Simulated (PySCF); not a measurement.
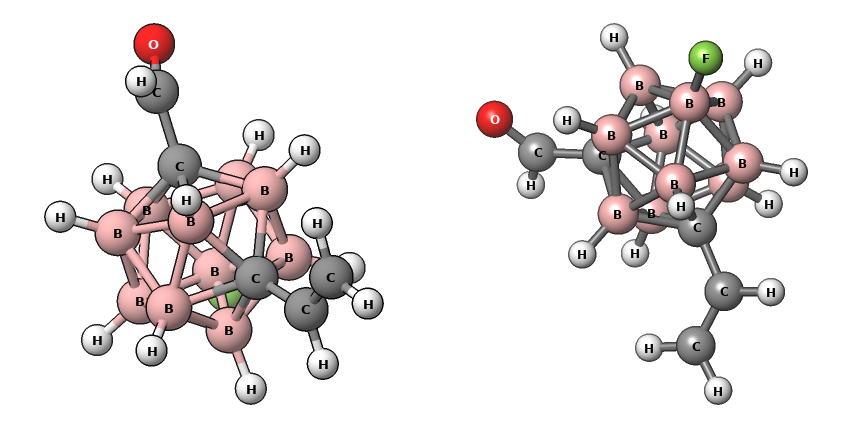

Both panels show the same species.

The geometry was computed by an optimisation with GFN2-xTB. No frequency run is at hand to confirm it as a minimum.

Question: Count the atoms of each element.

Answer: C₅H₁₃B₁₀FO, 30 atoms: 5 carbon, 13 hydrogen, 10 boron, 1 fluorine and 1 oxygen.

Question: How many bonds of each kind are drawn?

Answer: 20 B–B, 10 C–B, 9 B–H, 4 C–H, 3 C–C, 1 C–O, 1 B–F. Sticks follow a distance rule.

Question: What is the point group of this geometry?

Answer: C1.

The calculation behind this (30 atoms in its input) took 6.8 min of wall time on one thread of Arm Neoverse N1, with a peak memory of 0.68 GiB. The host was shared with other jobs.
